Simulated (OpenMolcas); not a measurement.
# HS− (hydrosulfide): a chain of runs

We compute a single-point energy (HF/3-21G), then a single-point energy (CASSCF(2,2)/3-21G), then the energy (CASPT2(2,2)/3-21G), then the energy (SC-NEVPT2(2,2)/3-21G), then a single-point energy (MRCI(2,2)/3-21G) of HS− (hydrosulfide). 

Program for the calculation: OpenMolcas 26.06.

## (1) The structure to begin with

HS− has 2 atoms, charge -1, and is taken as a singlet. As SMILES, `[SH-]`. Geometry: relaxed at PBE0-D4/def2-TZVPD.

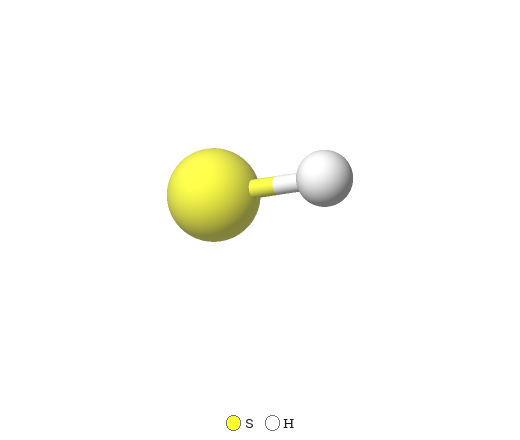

Viewed from a chosen angle; sulfur yellow, hydrogen white.

## (2) A single-point energy at HF/3-21G (run 1)

Contents of mol.xyz:

```xyz
2

S      0.574700    -0.187900     0.295500
H     -0.574700     0.187900    -0.295500
```

Contents of step1.input:

```
* HS Hartree-Fock

&GATEWAY
 BasLib
 $CurrDir
 Coord
 mol.xyz
 Basis
 3-21G
 Group
 NoSym

&SEWARD

&SCF
 Charge
 -1
 PrOrbitals
 1 1
```

The basis set 3-21G is read from a file made from the Basis Set Exchange's data (not shown).

Launch:

```
$ export MOLCAS_MEM=1860
$ pymolcas step1.input > step1.log
```

The program printed:

```text
--- Start Module: gateway ---
[...]
--- Stop Module: gateway /rc=_RC_ALL_IS_WELL_ ---
--- Start Module: seward ---
[...]
      Basis functions           15
--- Stop Module: seward /rc=_RC_ALL_IS_WELL_ ---
--- Start Module: scf ---
[...]
       Convergence after  11 Iterations
[...]
::    Total SCF energy                               -396.1483081121
[...]
      Total spin, S                                     0.0000000000
[...]
      Total electronic charge=   18.000000
      Total            charge=   -1.000000
[...]
      Dipole Moment (debye):
      Origin of the operator (angstrom)=    0.5396   -0.1764    0.2774
                   X= -7.0480E-01               Y=  2.3044E-01               Z= -3.6240E-01           Total=  8.2534E-01
      Center of Charge (angstrom)
[...]
--- Stop Module: scf /rc=_RC_ALL_IS_WELL_ ---
[...]
```

It took 1.6 s on 1 thread of Arm Neoverse V1, shared host; peak memory 0.37 GiB.

## (3) The energy at CASSCF(2,2)/3-21G (run 2)

mol.xyz is that of step 2.

Contents of step2.inp:

```
* HS CASSCF
>>> EXPORT MOLCAS_PRINT=2
&GATEWAY
BasLib=$CurrDir
Coord=mol.xyz
Basis=3-21G
Group=NoSym
&SEWARD
&RASSCF
FileOrb=$CurrDir/step1.ScfOrb
Spin=1
Nactel=2 0 0
Inactive=8
Ras2=2
OrbListing=Nothing
OrbAppear=Compact
```

The basis set 3-21G is read from a file made from the Basis Set Exchange's data (not shown).

Launch:

```
$ export MOLCAS_MEM=1860
$ pymolcas step2.inp > step2.log
```

The program printed:

```text
--- Start Module: gateway ---
[...]
--- Stop Module: gateway /rc=_RC_ALL_IS_WELL_ ---
--- Start Module: seward ---
[...]
      Basis functions           15
--- Stop Module: seward /rc=_RC_ALL_IS_WELL_ ---
--- Start Module: rasscf ---
[...]
      Number of active orbitals                  2
[...]
      Spin quantum number                      0.0
[...]
      Active orbitals                            2
[...]
      Number of CSFs                             3
[...]
      Number of root(s) required                 1
[...]
      Convergence after 85 iterations
[...]
      printout of CI-coefficients larger than  0.05 for root  1
      energy=    -396.166186
      conf/sym  11     Coeff  Weight
             1  20   0.99265 0.98535
             3  02  -0.12102 0.01465
      Natural orbitals and occupation numbers for root  1
      sym 1:   1.970709   0.029291
      ************************************************************************************************************************
      *                                                    Final results                                                     *
[...]
::    RASSCF root number  1 Total energy:   -396.16618640
[...]
      Total electronic charge=   18.000000
      Total            charge=   -1.000000
[...]
      Dipole Moment (debye):
      Origin of the operator (angstrom)=    0.5396   -0.1764    0.2774
                   X= -7.1777E-01               Y=  2.3467E-01               Z= -3.6907E-01           Total=  8.4052E-01
      Center of Charge (angstrom)
[...]
--- Stop Module: rasscf /rc=_RC_ALL_IS_WELL_ ---
[...]
```

It took 3.3 s on 1 thread of Arm Neoverse V1, shared host; peak memory 0.37 GiB.

## (4) A single-point energy at CASPT2(2,2)/3-21G (run 3)

mol.xyz is that of step 3.

Contents of step3.inp:

```
&GATEWAY
  BASLIB = $CurrDir
  COORD = mol.xyz
  BASIS = 3-21G
  GROUP = NoSym

&SEWARD

&RASSCF
  FILEORB = $CurrDir/step2.RasOrb
  SPIN = 1
  NACTEL = 2 0 0
  INACTIVE = 8
  RAS2 = 2
  ORBLISTING = Nothing
  ORBAPPEAR = Compact

&CASPT2
  IMAGINARY = 0.1
  FROZEN = 5
```

The basis set 3-21G is read from a file made from the Basis Set Exchange's data (not shown).

Launch:

```
$ export MOLCAS_MEM=1860
$ pymolcas step3.inp > step3.log
```

The program printed:

```text
--- Start Module: gateway ---
[...]
--- Stop Module: gateway /rc=_RC_ALL_IS_WELL_ ---
[...]
      Basis functions           15
[...]
--- Start Module: rasscf ---
[...]
      Number of active orbitals                  2
[...]
      Spin quantum number                      0.0
[...]
      Active orbitals                            2
[...]
      Number of CSFs                             3
[...]
      Number of root(s) required                 1
[...]
      Convergence after  4 iterations
[...]
      printout of CI-coefficients larger than  0.05 for root  1
      energy=    -396.166186
      conf/sym  11     Coeff  Weight
             1  20   0.99265 0.98535
             3  02  -0.12102 0.01465
      Natural orbitals and occupation numbers for root  1
      sym 1:   1.970710   0.029290
      ************************************************************************************************************************
      *                                                    Final results                                                     *
[...]
::    RASSCF root number  1 Total energy:   -396.16618640
[...]
      Total electronic charge=   18.000000
      Total            charge=   -1.000000
[...]
      Dipole Moment (debye):
      Origin of the operator (angstrom)=    0.5396   -0.1764    0.2774
                   X= -7.1777E-01               Y=  2.3468E-01               Z= -3.6906E-01           Total=  8.4052E-01
      Center of Charge (angstrom)
[...]
--- Stop Module: rasscf /rc=_RC_ALL_IS_WELL_ ---
--- Start Module: caspt2 ---
[...]
      E2 (Variational):          -0.0387192639
      Total energy:            -396.2049056598
[...]
      Reference weight:           0.98371
[...]
::    CASPT2 Root  1     Total energy:   -396.20490566
[...]
--- Stop Module: caspt2 /rc=_RC_ALL_IS_WELL_ ---
[...]
```

Run time: 1.6 s. Hardware: 1 thread of Arm Neoverse V1, shared host; peak memory 0.37 GiB.

## (5) A single-point energy at SC-NEVPT2(2,2)/3-21G (run 4)

mol.xyz is that of step 4.

Contents of step4.input:

```
&gateway
  baslib = $CurrDir
  coord = mol.xyz
  basis = 3-21G
  group = NoSym

&seward

&rasscf
  fileorb = $CurrDir/step2.RasOrb
  spin = 1
  nactel = 2 0 0
  inactive = 8
  ras2 = 2
  orblisting = Nothing
  orbappear = Compact

&caspt2
  sc-nevpt2
  frozen = 5
```

The basis set 3-21G is read from a file made from the Basis Set Exchange's data (not shown).

Launch:

```
$ export MOLCAS_MEM=1860
$ pymolcas step4.input > step4.log
```

The program printed:

```text
--- Start Module: gateway ---
[...]
--- Stop Module: gateway /rc=_RC_ALL_IS_WELL_ ---
[...]
      Basis functions           15
[...]
--- Start Module: rasscf ---
[...]
      Number of active orbitals                  2
[...]
      Spin quantum number                      0.0
[...]
      Active orbitals                            2
[...]
      Number of CSFs                             3
[...]
      Number of root(s) required                 1
[...]
      Convergence after  4 iterations
[...]
      printout of CI-coefficients larger than  0.05 for root  1
      energy=    -396.166186
      conf/sym  11     Coeff  Weight
             1  20   0.99265 0.98535
             3  02  -0.12102 0.01465
      Natural orbitals and occupation numbers for root  1
      sym 1:   1.970710   0.029290
      ************************************************************************************************************************
      *                                                    Final results                                                     *
[...]
::    RASSCF root number  1 Total energy:   -396.16618640
[...]
      Total electronic charge=   18.000000
      Total            charge=   -1.000000
[...]
      Dipole Moment (debye):
      Origin of the operator (angstrom)=    0.5396   -0.1764    0.2774
                   X= -7.1777E-01               Y=  2.3468E-01               Z= -3.6906E-01           Total=  8.4052E-01
      Center of Charge (angstrom)
[...]
--- Stop Module: rasscf /rc=_RC_ALL_IS_WELL_ ---
--- Start Module: caspt2 ---
[...]
      E2 (Variational):          -0.0386815483
[...]
      E2 (Variational):          -0.0386675459
      Total energy:            -396.2048539418
[...]
      Reference weight:           0.98379
[...]
::    SC-NEVPT2 Root  1     Total energy:   -396.20485394
[...]
--- Stop Module: caspt2 /rc=_RC_ALL_IS_WELL_ ---
[...]
```

Wall time 1.6 s (1 thread of Arm Neoverse V1, shared host); peak memory 0.37 GiB.

## (6) The energy at MRCI(2,2)/3-21G (run 5)

mol.xyz is that of step 5.

Contents of step5.input:

```
>>> EXPORT MOLCAS_PRINT=2
&GATEWAY
BasLib=$CurrDir
Coord=mol.xyz
Basis=3-21G
Group=NoSym
&SEWARD
&RASSCF
FileOrb=$CurrDir/step2.RasOrb
Spin=1
Nactel=2 0 0
Inactive=8
Ras2=2
OrbListing=Nothing
OrbAppear=Compact
&MOTRA
LumOrb
Frozen=5
&GUGA
Electrons=8
Spin=1
Inactive=3
Active=2
CIAll=1
&MRCI
SDCI
```

The basis set 3-21G is read from a file made from the Basis Set Exchange's data (not shown).

Launch:

```
$ export MOLCAS_MEM=1860
$ pymolcas step5.input > step5.log
```

The program printed:

```text
--- Start Module: gateway ---
[...]
--- Stop Module: gateway /rc=_RC_ALL_IS_WELL_ ---
[...]
      Basis functions           15
[...]
      Number of active orbitals                  2
[...]
      Spin quantum number                      0.0
[...]
      Active orbitals                            2
[...]
      Number of CSFs                             3
[...]
      Number of root(s) required                 1
[...]
      Convergence after  4 iterations
[...]
      printout of CI-coefficients larger than  0.05 for root  1
      energy=    -396.166186
      conf/sym  11     Coeff  Weight
             1  20   0.99265 0.98535
             3  02  -0.12102 0.01465
      Natural orbitals and occupation numbers for root  1
      sym 1:   1.970710   0.029290
      ************************************************************************************************************************
      *                                                    Final results                                                     *
[...]
::    RASSCF root number  1 Total energy:   -396.16618640
[...]
      Dipole Moment (debye):
      Origin of the operator (angstrom)=    0.5396   -0.1764    0.2774
                   X= -7.1777E-01               Y=  2.3468E-01               Z= -3.6906E-01           Total=  8.4052E-01
      Center of Charge (angstrom)
[...]
--- Start Module: guga ---
[...]
--- Stop Module: guga /rc=_RC_ALL_IS_WELL_ ---
[...]
       (But an ACPF correction will be computed)
       USE THE DEFAULT ACPF G-VALUE GFAC=  0.25000000000000000
[...]
                      CI ENERGY:  -396.21128799
[...]
                ACPF CORRECTION:    -0.00077578
[...]
      Total electronic charge=   18.000000
      Total            charge=   -1.000000
[...]
     ACPF CORRECTION:     -0.00077578
[...]
  CI State   1     Total energy:   -396.21128799     QDav:     -0.00104033     QACPF:     -0.00077578
[...]
```

Run time: 1.7 s. Hardware: 1 thread of Arm Neoverse V1, shared host; peak memory 0.37 GiB.

## (7) Outcome

| quantity | value |
| --- | --- |
| run 1, HF/3-21G: total energy | -396.14831 Eh |
| run 1, HF/3-21G: HOMO energy | -1.74 eV |
| run 1, HF/3-21G: LUMO energy | 12.96 eV |
| run 1, HF/3-21G: HOMO–LUMO gap (to an unbound level, set by the basis) | 14.71 eV |
| run 2, CASSCF(2,2)/3-21G: total energy | -396.16619 Eh |
| run 3, CASPT2(2,2)/3-21G: total energy | -396.20491 Eh |
| run 4, SC-NEVPT2(2,2)/3-21G: total energy | -396.20485 Eh |
| run 5, MRCI(2,2)/3-21G: total energy | -396.21129 Eh |
